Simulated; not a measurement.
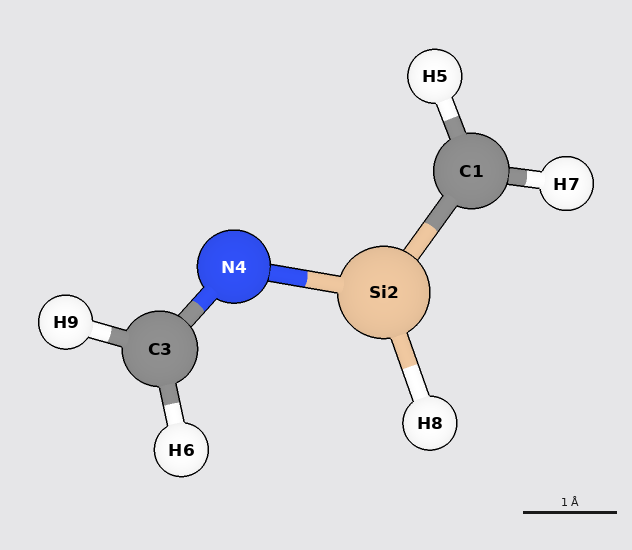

The atoms are numbered. The computed structure is the end point of a PBE-D4/def2-SVP optimisation. No frequency run is at hand to confirm it as a minimum.

What are the angles Si2–C1–H5, Si2–C1–H7, C1–Si2–N4, C1–Si2–H8, N4–Si2–H8, N4–C3–H6, N4–C3–H9, Si2–N4–C3?

| angle | degrees |
| --- | --- |
| Si2–C1–H5 | 121.2 |
| Si2–C1–H7 | 122.0 |
| C1–Si2–N4 | 119.8 |
| C1–Si2–H8 | 123.1 |
| N4–Si2–H8 | 117.1 |
| N4–C3–H6 | 125.1 |
| N4–C3–H9 | 119.9 |
| Si2–N4–C3 | 125.8 |

The calculation behind this (9 atoms in its input) took 15 s of wall time on 2 threads of Intel Xeon Platinum 8559C. The host was shared, and the program was a development build.
